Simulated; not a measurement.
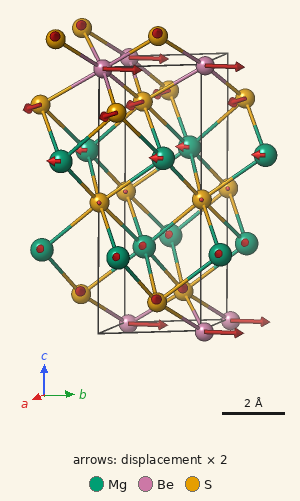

This is a relaxation of solid Mg$_{2}$BeS$_{3}$ (built on the K2NaCl3-164 type type). The starting structure is drawn; red arrows show the displacements (the part carried along by the change of the cell is left out), magnified 2 times.

The picture is a ball-and-stick view of the cell of the calculation, seen slightly off an axis.

Case: shaken.

These are results of an electronic-structure code, DFT, PBEsol, plane waves, PAW, not measurements.

The input:
```yaml
crystal:
  lattice:
    - [3.4981977414, 0.0104872414, -0.0240090456]
    - [-1.7400166488, 3.0154996912, 0.0123349554]
    - [-0.059544378, 0.0009462767, 8.7632640677]
  atoms:
    - { symbol: Mg, position: [0.2855874802, 0.7026747291, 0.6624399319] }
    - { symbol: Mg, position: [0.6771615025, 0.3648421695, 0.3087485851] }
    - { symbol: Be, position: [-0.0154618622, 0.0330226286, -0.0061180285] }
    - { symbol: S, position: [0.3624548902, 0.668180589, 0.1253173173] }
    - { symbol: S, position: [0.6610548966, 0.3411124552, 0.8536436727] }
    - { symbol: S, position: [-0.0211942044, 0.0032186347, 0.4916302581] }
kpoints:
  mp_grid: { grid: [6, 6, 2] }
hamiltonian:
  xc: pbesol
scf:
  occupations: { method: fermi_dirac, width: 0.05 }
relax:
  f_tol: 0.01
  cell: {}
  max_steps: 120
```

Command:
```bash
dft run input.yaml --threads 2 --pin off --max-ram 2211MiB --backend cpu --events-out ev --progress --plain --runs-dir out
```

Question: What did the optimiser do to the structure, and how much energy did it gain?

Answer: The largest move relative to the cell is that of Be3, 0.68 Å along +b. Largest moves by element: Be 0.68 Å, S 0.46 Å, Mg 0.24 Å. The volume changes by +4.9 %, with a 3.498 → 3.508 Å (+0.3 %), b 3.482 → 3.826 Å (+9.9 %), c 8.763 → 8.663 Å (−1.2 %), α 89.6° → 90.0°, β 90.8° → 85.8°, γ 119.8° → 123.0°. Some distances before and after: Be3–S5 2.426 → 3.495 Å, Be3–S4 2.509 → 3.495 Å, Mg1–S6 2.353 → 2.629 Å, Be3–S5 (another image) 2.408 → 2.177 Å. Near contacts open, among them: Be3–S5 (2.43 → 3.49 Å). Bond angles that change, for instance: S4–Be3–S5 172.7° → 126.4°, S4–Be3–S5 89.7° → 129.1°, Mg1–S5–Be3 89.3° → 115.9°. The space group (tolerance 0.01 Å) goes from P1 (No. 1) to C2 (No. 5). Over 8 accepted moves (10 points after the start) the energy falls by 103 meV per atom. Largest force component: 0.8 eV/Å at the start, 0.00088 eV/Å at the end. The pressure goes from 2.01 to 0.01 GPa. At 2 points the geometry stayed and the basis and grid were re-selected for the new cell (energy shift of 0.2 meV per atom at most each time).

The PBEsol relaxation behind this (6 atoms in its input) took 40 s (wall time) on 2 threads of Arm Neoverse V1, with a peak memory of 0.37 GiB. The host was shared with other jobs. The program was a development build.
